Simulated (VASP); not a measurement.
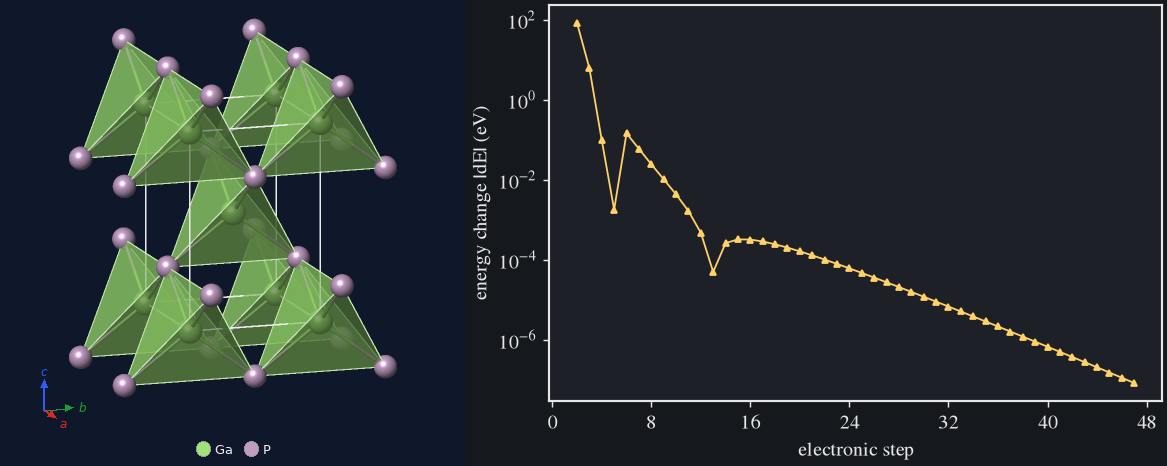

Beside the plot: the structure in its conventional cell.

The plot shows the electronic steps of a calculation: energy change |dE|.

GaP (2 atoms in the cell), run with VASP.

INCAR
```
ENCUT = 520.000000
SIGMA = 0.020000
EDIFF = 1.00e-07
PREC = Accurate
IBRION = -1
ISIF = 2
ISMEAR = -1
NBANDS = 16
NSW = 0
LASPH = .TRUE.
LCHARG = .FALSE.
LWAVE = .FALSE.
LREAL = .FALSE.
IMIX = 1
AMIX = 0.2
GGA = RP
NELM = 92
```

KPOINTS
```
KPOINTS created by Atomic Simulation Environment
0
Monkhorst-Pack
8 8 8
0 0 0
```

POSCAR
```
Ga P
 1.0000000000000000
     0.0000000000000000    2.6572643123000002    2.7830825241000001
     2.6572643123000002    0.0000000000000000    2.7830825241000001
     2.6572643123000002    2.6572643123000002    0.0000000000000000
 Ga  P
   1   1
Cartesian
  0.0000000000000000  0.0000000000000000  0.0000000000000000
  1.3286321561500001  1.3286321561500001  1.3915412620500001
```

> Did the calculation converge?

Converged, in 47 steps. The energy change falls unevenly and jumps up by a factor of two or more twice on the way down, most sharply at step 6 (by a factor of about 80). The jump at step 6 comes where the charge density, held fixed for the first 5 steps, starts to be updated.

> Read the energy change at the first and at the last step drawn.

It starts near 80 and ends near 8 × 10⁻⁸ eV.

The VASP run behind this (2 atoms in its input) took 5.7 min (wall time) on one MPI rank of Intel Xeon Platinum 8488C. Command: `mpirun -np 1 vasp_std`. The host was shared with other jobs, which can slow a run.
